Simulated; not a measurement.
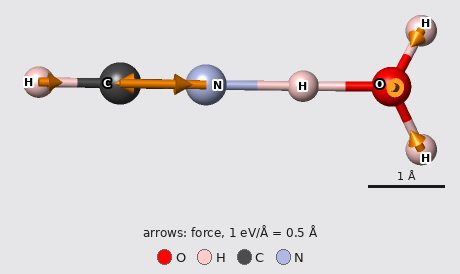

Starting geometry of CH4NO (charge +1) with the computed forces as orange arrows. Style: ball-and-stick. Shown at a tilt.

Theory: RKS PBE0-D4/def2-TZVP. Settings: force threshold 0.005 eV/Å; at most 200 steps.

**What follows when this structure is relaxed?**

It isn't relaxed: the largest force vector, on the N atom, is 2.46 eV/Å. The final displacements follow the starting forces only in part (cosine between the two patterns 0.41). An H atom moves most after the best rigid fit: 0.039 Å. Largest moves by element: H 0.039 Å, O 0.034 Å, C 0.019 Å, N 0.007 Å. Some distances before and after: C–N 1.157 → 1.136 Å, C–H 1.095 → 1.076 Å, H–O 0.982 → 0.967 Å, H–O 1.178 → 1.165 Å. After 5 geometry steps the energy has fallen by 0.047 eV. Largest force component: 2.5 eV/Å at the start, 0.0034 eV/Å at the end. Cost: 7 s on 2 threads of Intel Xeon Platinum 8375C @ 2.90GHz, with other jobs on the host.
